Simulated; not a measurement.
# Dielectric response of Li2Se (111) films, part 3 of 4

Wanted: ε of antifluorite Li2Se (111) by finite fields on slabs, and the band edges against the vacuum where run.

Plane-wave DFT, PBEsol, built-in PAW.

So far, gap on the k-mesh (eV): step 2 (relaxing the slab, 6 atoms, units 2) 3.26; step 4 (applied field, field -0.05 V/Å) 3.25; step 6 (field 0.05 V/Å, other threshold, other force threshold) 3.26; step 7 (field -0.05 V/Å, other threshold, other force threshold) 3.26; step 9 (9 atoms, units 3) 3.24.

## Step 10: Single point, 9 atoms, units 3, field 0.05 V/Å

input.yaml reads:

```yaml
crystal:
  lattice:
    - [4.2426406861, -2.9e-09, 0.0]
    - [-2.1213203406, 3.6742346148, 0.0]
    - [0.0, 0.0, 26.6602540378]
  atoms:
    - { symbol: Li, position: [0.6666666667, 0.3333333333, 0.3467289614] }
    - { symbol: Se, position: [0.3333333333, 0.6666666667, 0.3705063763] }
    - { symbol: Li, position: [0.0, 0.0, 0.4043375066] }
    - { symbol: Li, position: [0.3333333333, 0.6666666667, 0.4676046664] }
    - { symbol: Se, position: [0.0, 0.0, 0.4999999995] }
    - { symbol: Li, position: [0.6666666667, 0.3333333333, 0.5323953337] }
    - { symbol: Li, position: [0.0, 0.0, 0.595662494] }
    - { symbol: Se, position: [0.6666666667, 0.3333333333, 0.6294936232] }
    - { symbol: Li, position: [0.3333333333, 0.6666666667, 0.653271039] }
kpoints:
  mp_grid: { grid: [6, 6, 1] }
hamiltonian:
  xc: pbesol
scf:
  occupations: { method: fixed }
  convergence: { dr2_threshold: 1.0e-10 }
efield:
  axis: 3
  dipole_correction: true
  ramp_position: 0.97
  ramp_width: 0.06
  amplitude: 0.05
output:
  write_potential: true
  write_density: true
  volumetric_format: npy
```

On the command line:

```sh
$ dft run input.yaml --threads 4 --pin off --max-ram 6144MiB --backend cpu --events-out ev --progress --plain --runs-dir out
```

Numbers of over 12 decimals in the logs are rounded to 6 here.

The program printed:

```text
[...]
Crystal: 9 atoms, lattice volume = 415.592 Å³
Basis set: ecut = 420 eV, 8087 PW (Γ)
Bands: 42, of which v1, the nominal top of the filled ones, is band 33 counted from 1 (32 counted from 0)
Symmetry: 6 space group operations
k-points: 7 of 36 (time reversal used)
[...]
k-point 0: bands = [... 29 lower, -1.7895, -1.7895, -1.5758, -1.5758, 1.6443, 2.1073, 2.7641, 3.1413, ... 5 higher]
  k-point 1: bands = [... 29 lower, -2.2211, -2.0227, -1.8629, -1.7315, 2.1429, 2.3853, 3.0673, 3.3501, ... 5 higher]
  k-point 2: bands = [... 29 lower, -2.4450, -2.4128, -2.0422, -1.9582, 2.1576, 2.7567, 3.0627, 3.3906, ... 5 higher]
  k-point 6: bands = [... 29 lower, -3.1282, -2.6441, -2.3037, -2.2364, 3.0305, 3.0906, 3.8106, 4.5890, ... 5 higher]
[key lines of the parts left out:]
SCF converged after 12 iterations
Free energy (F): -17501.264234 eV
Fermi energy:    -1.575772 eV
Dipole field:    D = 0.015995 V/Å  (p = 0.036735 e·Å, saw-weighted, corrected)
```

Wall time 4 s (4 threads of Arm Neoverse V2, shared host); peak memory 0.69 GiB.

The dipole is 0.0367 e·Å, and the gap on the mesh 3.220 eV.

## Step 11: Atoms held, 9 atoms, units 3, field -0.05 V/Å

input.yaml: that of step 10 with these lines changed.

```diff
@@ -27,3 +27,3 @@
   ramp_width: 0.06
-  amplitude: 0.05
+  amplitude: -0.05
 output:
```

The program printed:

```text
[...]
Crystal: 9 atoms, lattice volume = 415.592 Å³
Basis set: ecut = 420 eV, 8087 PW (Γ)
Bands: 42, of which v1, the nominal top of the filled ones, is band 33 counted from 1 (32 counted from 0)
Symmetry: 6 space group operations
k-points: 7 of 36 (time reversal used)
[...]
k-point 0: bands = [... 29 lower, -1.7895, -1.7895, -1.5758, -1.5758, 1.6443, 2.1073, 2.7641, 3.1413, ... 5 higher]
  k-point 1: bands = [... 29 lower, -2.2211, -2.0227, -1.8629, -1.7315, 2.1429, 2.3853, 3.0673, 3.3501, ... 5 higher]
  k-point 2: bands = [... 29 lower, -2.4450, -2.4128, -2.0422, -1.9582, 2.1576, 2.7567, 3.0627, 3.3906, ... 5 higher]
  k-point 6: bands = [... 29 lower, -3.1282, -2.6441, -2.3037, -2.2364, 3.0305, 3.0906, 3.8106, 4.5890, ... 5 higher]
[key lines of the parts left out:]
SCF converged after 12 iterations
Free energy (F): -17501.264234 eV
Fermi energy:    -1.575772 eV
Dipole field:    D = -0.015995 V/Å  (p = -0.036735 e·Å, saw-weighted, corrected)
```

It took 4.3 s on 4 threads; peak memory 0.68 GiB; 16 s of CPU time.

The dipole is -0.0367 e·Å, and the gap on the mesh 3.220 eV.

## Step 12: Response with the atoms held, 9 atoms, units 3

This step: plane-wave DFT, PBEsol, built-in PAW; response to a field along the normal, atoms held.

Local field over the applied field, running mean. From the potentials at -0.05 and 0.05 V/Å; running mean over 3.464 Å, taken twice. Table of local field over applied field by z:

| z (Å) | local field over applied field |
| --- | --- |
| 5 | 0.982 |
| 6 | 0.921 |
| 7 | 0.787 |
| 8 | 0.592 |
| 9 | 0.399 |
| 10 | 0.270 |
| 11 | 0.219 |
| 12 | 0.217 |
| 13 | 0.220 |
| 14 | 0.219 |
| 15 | 0.215 |
| 16 | 0.228 |
| 17 | 0.305 |
| 18 | 0.459 |
| 19 | 0.662 |
| 20 | 0.841 |
| 21 | 0.950 |
| 22 | 0.990 |

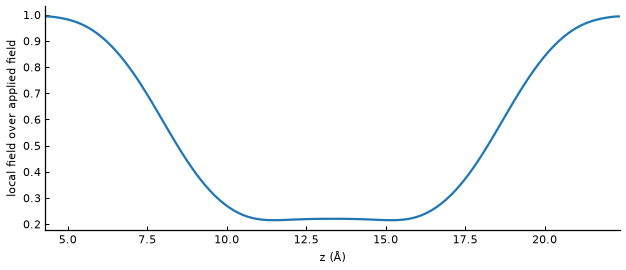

Local field over applied field, plotted against z.

The induced dipole is that of a conductor 8.53 Å thick.

## Step 13: Relaxing in the field, 9 atoms, units 3, field 0.05 V/Å

This step: plane-wave DFT, PBEsol, built-in PAW.

The same pair of relaxations in the field for this thickness.

input.yaml: that of step 11 with these lines changed.

```diff
@@ -27,3 +27,6 @@
   ramp_width: 0.06
-  amplitude: -0.05
+  amplitude: 0.05
+relax:
+  f_tol: 0.0006
+  max_steps: 70
 output:
```

The program printed:

```text
[...]
Crystal: 9 atoms, lattice volume = 415.592 Å³
Basis set: ecut = 420 eV, 8087 PW (Γ), exchange–correlation on 60×60×360 points (8 copies of the dense FFT grid, shifted against one another)
Bands: 42, of which v1, the nominal top of the filled ones, is band 33 counted from 1 (32 counted from 0)
Symmetry: 6 space group operations
k-points: 7 of 36 (time reversal used)
[...]
- { symbol: Se, position: [0.333333, 0.666667, 0.370373] }
    - { symbol: Li, position: [0, 0, 0.404348] }
    - { symbol: Li, position: [0.333333, 0.666667, 0.467609] }
    - { symbol: Se, position: [0, 0, 0.499886] }
    - { symbol: Li, position: [0.666667, 0.333333, 0.532397] }
    - { symbol: Li, position: [0, 0, 0.595669] }
    - { symbol: Se, position: [0.666667, 0.333333, 0.629356] }
    - { symbol: Li, position: [0.333333, 0.666667, 0.653448] }
[key lines of the parts left out:]
SCF converged after 7 iterations
Free energy (F): -17501.264285 eV
Fermi energy:    -1.577836 eV
Dipole field:    D = 0.018819 V/Å  (p = 0.043222 e·Å, saw-weighted, corrected)
```

It took 7.4 s on 4 threads; peak memory 0.69 GiB; 28 s of CPU time.

No atom moved by 0.005 Å in the relaxation.

The relaxation took 3 steps and lowered the energy by 1.6e-4 eV; the largest force on the free atoms ends at 2.5e-4 eV/Å.

The dipole is 0.0432 e·Å, and the gap on the mesh 3.229 eV.

## Step 14: Relaxing in the field, 9 atoms, units 3, field -0.05 V/Å

The opposite sign, again from the field-free geometry; the difference of the two cancels what relaxes without a field.

input.yaml: that of step 13 with these lines changed.

```diff
@@ -27,3 +27,3 @@
   ramp_width: 0.06
-  amplitude: 0.05
+  amplitude: -0.05
 relax:
```

The program printed:

```text
[...]
Crystal: 9 atoms, lattice volume = 415.592 Å³
Basis set: ecut = 420 eV, 8087 PW (Γ), exchange–correlation on 60×60×360 points (8 copies of the dense FFT grid, shifted against one another)
Bands: 42, of which v1, the nominal top of the filled ones, is band 33 counted from 1 (32 counted from 0)
Symmetry: 6 space group operations
k-points: 7 of 36 (time reversal used)
[...]
- { symbol: Se, position: [0.333333, 0.666667, 0.370644] }
    - { symbol: Li, position: [0, 0, 0.404331] }
    - { symbol: Li, position: [0.333333, 0.666667, 0.467603] }
    - { symbol: Se, position: [0, 0, 0.500114] }
    - { symbol: Li, position: [0.666667, 0.333333, 0.532391] }
    - { symbol: Li, position: [0, 0, 0.595652] }
    - { symbol: Se, position: [0.666667, 0.333333, 0.629627] }
    - { symbol: Li, position: [0.333333, 0.666667, 0.653086] }
[key lines of the parts left out:]
SCF converged after 7 iterations
Free energy (F): -17501.264285 eV
Fermi energy:    -1.577836 eV
Dipole field:    D = -0.018819 V/Å  (p = -0.043222 e·Å, saw-weighted, corrected)
```

It took 7.3 s on 4 threads; peak memory 0.69 GiB.

No atom moved by 0.005 Å in the relaxation.

The relaxation took 3 steps and lowered the energy by 1.6e-4 eV; the largest force on the free atoms ends at 2.5e-4 eV/Å.

The dipole is -0.0432 e·Å, and the gap on the mesh 3.229 eV.

## Step 15: Response with the atoms relaxed, 9 atoms, units 3

This step: plane-wave DFT, PBEsol, built-in PAW; response to a field along the normal, atoms relaxed.

Local field over the applied field, running mean. From the potentials at -0.05 and 0.05 V/Å; running mean over 3.464 Å, taken twice. Table of local field over applied field by z:

| z (Å) | local field over applied field |
| --- | --- |
| 6 | 0.890 |
| 8 | 0.479 |
| 10 | 0.158 |
| 12 | 0.131 |
| 14 | 0.154 |
| 16 | 0.125 |
| 18 | 0.309 |
| 20 | 0.766 |
| 22 | 0.991 |

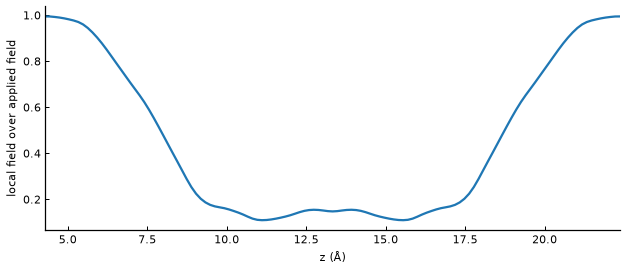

Local field over applied field, plotted against z.

The induced dipole is that of a conductor 10.03 Å thick.

## Step 16: Relaxation, 15 atoms, units 5

This step: plane-wave DFT, PBEsol, built-in PAW.

System of this step: Li2Se (111), 5 units. The cell holds 15 atoms: 10 Li and 5 Se. Its edges and angles: a = 4.243 Å, b = 4.243 Å, c = 33.588 Å, α = 90.0°, β = 90.0°, γ = 120.0°. It derives from Li2Se (antifluorite Li2Se). Vacuum lies along c.

The next thickness, treated alike, so that differences show the interior and the faces cancel.

input.yaml reads:

```yaml
crystal:
  lattice:
    - [4.24264069, 0.0, 0.0]
    - [-2.12132034, 3.67423461, 0.0]
    - [0.0, 0.0, 33.5884572681]
  atoms:
    - { symbol: Li, position: [0.66666667, 0.33333333, 0.2679491924] }
    - { symbol: Se, position: [0.33333333, 0.66666667, 0.2937326155] }
    - { symbol: Li, position: [0.0, 0.0, 0.3195160386] }
    - { symbol: Li, position: [0.33333333, 0.66666667, 0.3710828847] }
    - { symbol: Se, position: [0.0, 0.0, 0.3968663077] }
    - { symbol: Li, position: [0.66666667, 0.33333333, 0.4226497308] }
    - { symbol: Li, position: [0.0, 0.0, 0.4742165769] }
    - { symbol: Se, position: [0.66666667, 0.33333333, 0.5] }
    - { symbol: Li, position: [0.33333333, 0.66666667, 0.5257834231] }
    - { symbol: Li, position: [0.66666667, 0.33333333, 0.5773502692] }
    - { symbol: Se, position: [0.33333333, 0.66666667, 0.6031336923] }
    - { symbol: Li, position: [0.0, 0.0, 0.6289171153] }
    - { symbol: Li, position: [0.33333333, 0.66666667, 0.6804839614] }
    - { symbol: Se, position: [0.0, 0.0, 0.7062673845] }
    - { symbol: Li, position: [0.66666667, 0.33333333, 0.7320508076] }
kpoints:
  mp_grid: { grid: [6, 6, 1] }
hamiltonian:
  xc: pbesol
scf:
  occupations: { method: fixed }
  convergence: { dr2_threshold: 1.0e-09 }
efield:
  axis: 3
  dipole_correction: true
  ramp_position: 0.97
  ramp_width: 0.06
relax:
  f_tol: 0.003
  max_steps: 100
output:
  eigenvalues: true
  dos: { projected: true, e_range: [-7, 7] }
  write_potential: true
  write_density: true
  volumetric_format: npy
checkpoint:
  write: rel5.run
  compress: false
  write_wavefunctions: false
```

The program printed:

```text
[...]
Crystal: 15 atoms, lattice volume = 523.592 Å³
Basis set: ecut = 420 eV, 10175 PW (Γ), exchange–correlation on 60×60×450 points (8 copies of the dense FFT grid, shifted against one another)
Bands: 70, of which v1, the nominal top of the filled ones, is band 55 counted from 1 (54 counted from 0)
Symmetry: 6 space group operations
[...]
- { symbol: Li, position: [0.666667, 0.333333, 0.576559] }
    - { symbol: Se, position: [0.333333, 0.666667, 0.601710] }
    - { symbol: Li, position: [-1.233724383572368e-18, -4.112414620523954e-19, 0.627513] }
    - { symbol: Li, position: [0.333333, 0.666667, 0.677667] }
    - { symbol: Se, position: [-1.5081720450038592e-18, -5.027240160545594e-19, 0.704552] }
    - { symbol: Li, position: [0.666667, 0.333333, 0.723422] }
[key lines of the parts left out:]
SCF converged after 8 iterations
Free energy (F): -29169.209139 eV
Fermi energy:    -0.529743 eV
Dipole field:    D = -0.000000 V/Å  (p = -0.000000 e·Å, saw-weighted, corrected)
Work function:   Φ+ = 4.6336 eV   Φ− = 4.6336 eV
```

Wall time 46 s (4 threads); peak memory 1.1 GiB.

The steps of the relaxation:

| step | energy less that of the first step (eV) | largest force component (eV/Å) |
| --- | --- | --- |
| 1 | 0.0000 | 0.3640 |
| 2 | -0.0758 | 0.1109 |
| 3 | -0.0873 | 0.0326 |
| 4 | -0.0885 | 0.0040 |
| 5 | -0.0885 | 0.0003 |

The run keeps the 6 symmetry operations that it works with, so distortions that break them were not tested.

The atoms that moved most (Å):

| atom | dx | dy | dz | length |
| --- | --- | --- | --- | --- |
| Li1 | 0.000 | 0.000 | 0.290 | 0.290 |
| Li15 | 0.000 | 0.000 | -0.290 | 0.290 |
| Li13 | 0.000 | 0.000 | -0.095 | 0.095 |
| Li3 | 0.000 | 0.000 | 0.095 | 0.095 |
| Se2 | 0.000 | 0.000 | 0.058 | 0.058 |
| Se14 | 0.000 | 0.000 | -0.058 | 0.058 |
| Se5 | 0.000 | 0.000 | 0.048 | 0.048 |
| Se11 | 0.000 | 0.000 | -0.048 | 0.048 |

Running mean over 3.464 Å of the planar mean; the ramp of the sawtooth is left out. Table of electron's electrostatic potential energy less the highest filled level by z:

| z (Å) | electron's electrostatic potential energy less the highest filled level (eV) |
| --- | --- |
| 5.0 | 4.63 |
| 7.5 | 3.76 |
| 10.0 | -0.110 |
| 12.5 | -0.126 |
| 15.0 | -0.115 |
| 17.5 | -0.0956 |
| 20.0 | -0.0556 |
| 22.5 | -0.321 |
| 25.0 | 1.52 |
| 27.5 | 4.61 |
| 30.0 | 4.63 |

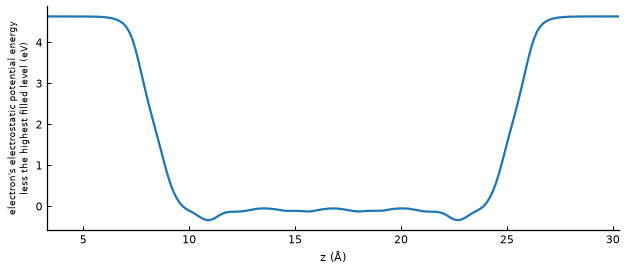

Electron's electrostatic potential energy less the highest filled level against z.

The relaxation took 5 steps and lowered the energy by 0.089 eV; the largest force on the free atoms ends at 2.6e-4 eV/Å.

The gap is 3.05 eV, with the valence edge 4.63 eV and the conduction edge 1.58 eV under the upper vacuum level.

## Step 17: Single point, 15 atoms, units 5, field 0.05 V/Å

input.yaml reads:

```yaml
crystal:
  lattice:
    - [4.2426406861, -2.9e-09, 0.0]
    - [-2.1213203406, 3.6742346148, 0.0]
    - [0.0, 0.0, 33.5884572681]
  atoms:
    - { symbol: Li, position: [0.6666666667, 0.3333333333, 0.2765776517] }
    - { symbol: Se, position: [0.3333333333, 0.6666666667, 0.295448497] }
    - { symbol: Li, position: [0.0, 0.0, 0.3223331881] }
    - { symbol: Li, position: [0.3333333333, 0.6666666667, 0.3724865192] }
    - { symbol: Se, position: [0.0, 0.0, 0.3982903337] }
    - { symbol: Li, position: [0.6666666667, 0.3333333333, 0.4234413282] }
    - { symbol: Li, position: [0.0, 0.0, 0.4747846128] }
    - { symbol: Se, position: [0.6666666667, 0.3333333333, 0.4999999993] }
    - { symbol: Li, position: [0.3333333333, 0.6666666667, 0.5252153859] }
    - { symbol: Li, position: [0.6666666667, 0.3333333333, 0.5765586706] }
    - { symbol: Se, position: [0.3333333333, 0.6666666667, 0.6017096666] }
    - { symbol: Li, position: [0.0, 0.0, 0.6275134805] }
    - { symbol: Li, position: [0.3333333333, 0.6666666667, 0.6776668114] }
    - { symbol: Se, position: [0.0, 0.0, 0.7045515047] }
    - { symbol: Li, position: [0.6666666667, 0.3333333333, 0.7234223503] }
kpoints:
  mp_grid: { grid: [6, 6, 1] }
hamiltonian:
  xc: pbesol
scf:
  occupations: { method: fixed }
  convergence: { dr2_threshold: 1.0e-10 }
efield:
  axis: 3
  dipole_correction: true
  ramp_position: 0.97
  ramp_width: 0.06
  amplitude: 0.05
output:
  write_potential: true
  write_density: true
  volumetric_format: npy
```

The program printed:

```text
[...]
Crystal: 15 atoms, lattice volume = 523.592 Å³
Basis set: ecut = 420 eV, 10175 PW (Γ)
Bands: 70, of which v1, the nominal top of the filled ones, is band 55 counted from 1 (54 counted from 0)
Symmetry: 6 space group operations
k-points: 7 of 36 (time reversal used)
[...]
k-point 0: bands = [... 51 lower, -0.6535, -0.6535, -0.5174, -0.5174, 2.6543, 2.9146, 3.4440, 3.8214, ... 11 higher]
  k-point 1: bands = [... 51 lower, -1.0246, -0.8311, -0.7163, -0.6567, 3.1172, 3.3575, 3.8077, 4.0798, ... 11 higher]
  k-point 2: bands = [... 51 lower, -1.1665, -1.1651, -0.9468, -0.9001, 3.0371, 3.3862, 3.8190, 4.0817, ... 11 higher]
  k-point 6: bands = [... 51 lower, -1.5853, -1.5478, -1.3438, -1.2048, 3.9087, 4.1532, 4.3062, 4.3262, ... 11 higher]
[key lines of the parts left out:]
SCF converged after 12 iterations
Free energy (F): -29169.210534 eV
Fermi energy:    -0.517376 eV
Dipole field:    D = 0.020559 V/Å  (p = 0.059490 e·Å, saw-weighted, corrected)
```

Wall time 9.3 s (4 threads); peak memory 1 GiB.

The dipole is 0.0595 e·Å, and the gap on the mesh 3.034 eV.

## Step 18: Atoms held, 15 atoms, units 5, field -0.05 V/Å

input.yaml: that of step 17 with these lines changed.

```diff
@@ -33,3 +33,3 @@
   ramp_width: 0.06
-  amplitude: 0.05
+  amplitude: -0.05
 output:
```

The program printed:

```text
[...]
Crystal: 15 atoms, lattice volume = 523.592 Å³
Basis set: ecut = 420 eV, 10175 PW (Γ)
Bands: 70, of which v1, the nominal top of the filled ones, is band 55 counted from 1 (54 counted from 0)
Symmetry: 6 space group operations
k-points: 7 of 36 (time reversal used)
[...]
k-point 0: bands = [... 51 lower, -0.6535, -0.6535, -0.5174, -0.5174, 2.6543, 2.9146, 3.4440, 3.8214, ... 11 higher]
  k-point 1: bands = [... 51 lower, -1.0246, -0.8311, -0.7163, -0.6567, 3.1172, 3.3575, 3.8077, 4.0798, ... 11 higher]
  k-point 2: bands = [... 51 lower, -1.1665, -1.1651, -0.9468, -0.9001, 3.0371, 3.3862, 3.8190, 4.0817, ... 11 higher]
  k-point 6: bands = [... 51 lower, -1.5853, -1.5478, -1.3438, -1.2048, 3.9087, 4.1532, 4.3062, 4.3262, ... 11 higher]
[key lines of the parts left out:]
SCF converged after 12 iterations
Free energy (F): -29169.210534 eV
Fermi energy:    -0.517376 eV
Dipole field:    D = -0.020559 V/Å  (p = -0.059490 e·Å, saw-weighted, corrected)
```

The job ended after 9.6 s (4 threads; peak memory 1.1 GiB).

The dipole is -0.0595 e·Å, and the gap on the mesh 3.034 eV.

## Step 19: Response with the atoms held, 15 atoms, units 5

This step: plane-wave DFT, PBEsol, built-in PAW; response to a field along the normal, atoms held.

Local field over the applied field, running mean. From the potentials at -0.05 and 0.05 V/Å; running mean over 3.464 Å, taken twice. The local field over applied field by z:

| z (Å) | local field over applied field |
| --- | --- |
| 5.0 | 0.983 |
| 7.5 | 0.704 |
| 10.0 | 0.274 |
| 12.5 | 0.220 |
| 15.0 | 0.227 |
| 17.5 | 0.227 |
| 20.0 | 0.224 |
| 22.5 | 0.218 |
| 25.0 | 0.482 |
| 27.5 | 0.917 |

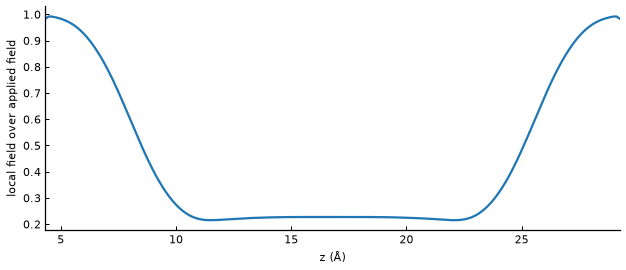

Local field over applied field against z.

The induced dipole is that of a conductor 13.81 Å thick.

## Step 20: Relaxing in the field, 15 atoms, units 5, field 0.05 V/Å

This step: plane-wave DFT, PBEsol, built-in PAW.

The same pair of relaxations in the field for this thickness.

input.yaml: that of step 18 with these lines changed.

```diff
@@ -33,3 +33,6 @@
   ramp_width: 0.06
-  amplitude: -0.05
+  amplitude: 0.05
+relax:
+  f_tol: 0.0006
+  max_steps: 70
 output:
```

The program printed:

```text
[...]
Crystal: 15 atoms, lattice volume = 523.592 Å³
Basis set: ecut = 420 eV, 10175 PW (Γ), exchange–correlation on 60×60×450 points (8 copies of the dense FFT grid, shifted against one another)
Bands: 70, of which v1, the nominal top of the filled ones, is band 55 counted from 1 (54 counted from 0)
Symmetry: 6 space group operations
k-points: 7 of 36 (time reversal used)
[...]
- { symbol: Se, position: [0.666667, 0.333333, 0.499918] }
    - { symbol: Li, position: [0.333333, 0.666667, 0.525234] }
    - { symbol: Li, position: [0.666667, 0.333333, 0.576578] }
    - { symbol: Se, position: [0.333333, 0.666667, 0.601630] }
    - { symbol: Li, position: [0, 0, 0.627527] }
    - { symbol: Li, position: [0.333333, 0.666667, 0.677685] }
    - { symbol: Se, position: [0, 0, 0.704457] }
    - { symbol: Li, position: [0.666667, 0.333333, 0.723576] }
[key lines of the parts left out:]
SCF converged after 7 iterations
Free energy (F): -29169.210861 eV
Fermi energy:    -0.525903 eV
Dipole field:    D = 0.023804 V/Å  (p = 0.068879 e·Å, saw-weighted, corrected)
```

The job ended after 17 s (4 threads; peak memory 1.1 GiB; 65 s of CPU time).

The relaxation took 3 steps and lowered the energy by 2.3e-4 eV; the largest force on the free atoms ends at 1.4e-4 eV/Å.

The dipole is 0.0689 e·Å, and the gap on the mesh 3.046 eV.

[end of part 3 of 4]

[Logs are printed without paths, hosts, clocks, repeated set-up lines and the standing remarks that a program may print on its own settings, such as how far it seeks lower states.]

[Hosts, paths, dates, database ids (printed as entryN), source tags and the programs' standing remarks are cut or masked in the printed files.]

[Maps of the electrostatic potential energy from the program leave out the sawtooth potential of an applied field or a dipole correction, so their vacuum need not be flat; planar profiles and work functions include it.]
